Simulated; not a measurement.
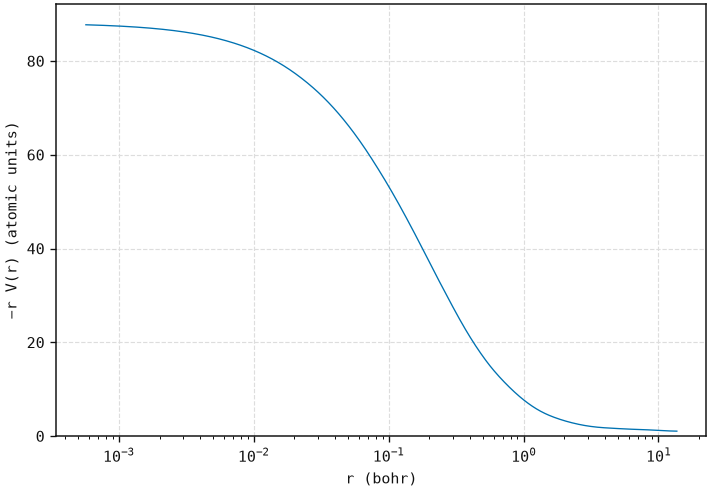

The radium ion Ra⁺ in the configuration [Rn] 7s1 (both spins equally filled). Computed with the in-house radial solver: scalar-relativistic Kohn-Sham, PBE, spin-polarised, spherical densities, finite nucleus.

The plot shows the screened charge −r V(r) of the Kohn-Sham potential.

Read the plot.

Answer. Close to the nucleus it reaches 87.7, near the nuclear charge 88; inside the finite nucleus, left of the plot, it would fall to zero. It falls through 44.5, midway between the nuclear and the ionic charge, at r = 0.15 bohr, and stands at 1.05 at the end of the plot (r = 14 bohr); the net charge is +1. The exact potential would level off one unit above the net charge.

Time and hardware: the run behind this took 0.42 s of wall time on one thread of Arm Neoverse N1. The host was shared with other jobs.
